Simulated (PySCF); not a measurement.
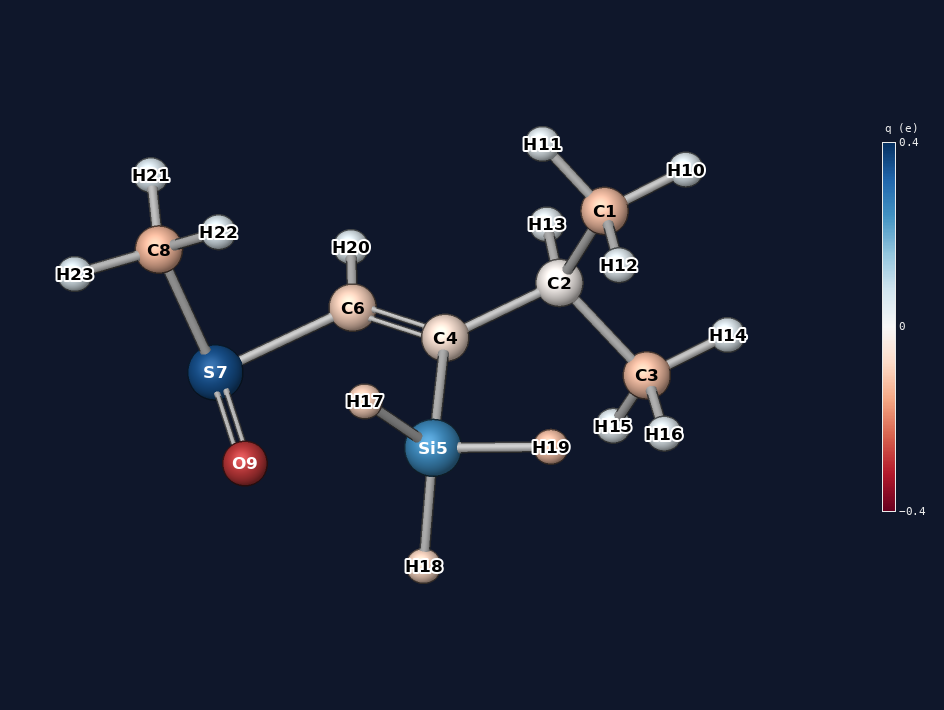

Atoms are coloured by their Hirshfeld charges. The geometry was computed by an optimisation with GFN2-xTB. No frequency run is at hand to confirm it as a minimum. Level of theory: PBE0/pcSseg-1, gas phase (PySCF 2.14.0).

List the Hirshfeld charges.

| atom | value (e) |
| --- | --- |
| C1 | −0.12 |
| C2 | −0.01 |
| C3 | −0.12 |
| C4 | −0.06 |
| Si5 | 0.26 |
| C6 | −0.09 |
| S7 | 0.35 |
| C8 | −0.13 |
| O9 | −0.28 |
| H10 | 0.04 |
| H11 | 0.04 |
| H12 | 0.04 |
| H13 | 0.03 |
| H14 | 0.04 |
| H15 | 0.04 |
| H16 | 0.04 |
| H17 | −0.09 |
| H18 | −0.08 |
| H19 | −0.11 |
| H20 | 0.05 |
| H21 | 0.05 |
| H22 | 0.05 |
| H23 | 0.06 |

The geometry is semi-empirical. Around Si such bond lengths and angles can be off by a tenth of an ångström or more and by several degrees, and values that hang on the shape move with them.

Time and hardware: the PBE0/pcSseg-1 NMR shielding run behind this (23 atoms in its input) took 2.2 min (wall time) on one thread of Arm Neoverse N1, with a peak memory of 1.1 GiB. The host was shared, so the time is rough.
